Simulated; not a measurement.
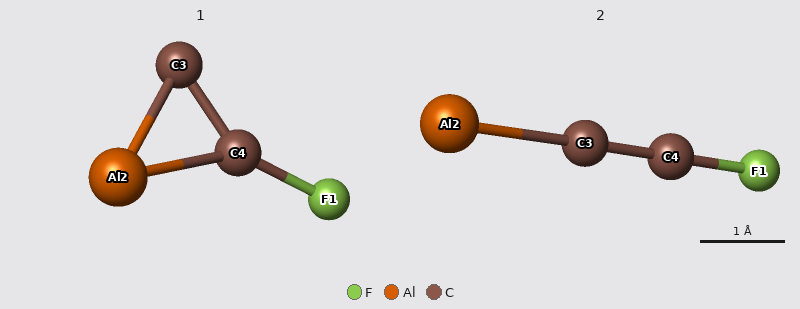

Two geometries of AlC2F, drawn at one scale. One is the start of a relaxation, the other its converged end. The picture is a ball-and-stick view, seen at a tilt.

The calculation used RKS PBE-D4/def2-SVP. Settings: force threshold 0.03 eV/Å; at most 250 steps.

Question: Which one is relaxed?

Answer: Structure 2 is the relaxed one. The atom that moves furthest after the best rigid fit is Al2 (1.10 Å). Largest moves by element: Al 1.10 Å, C 0.99 Å, F 0.64 Å. Among the contacts that change: Al2–C4 1.868 → 3.209 Å, Al2–C3 1.868 → 1.967 Å, F1–C4 1.350 → 1.280 Å, C3–C4 1.268 → 1.242 Å. Bonds break, among them: Al2–C4 (1.87 → 3.21 Å). Bond angles that change, for instance: Al2–C3–C4 70.2° → 179.3°, F1–C4–C3 145.0° → 180.0°. Over 9 geometry steps the energy falls by 165.5 kJ/mol. The largest force component goes from 6 to 0.029 eV/Å. Cost: 11 s on 2 threads of Intel Xeon Platinum 8259CL @ 2.50GHz, with other jobs on the host.
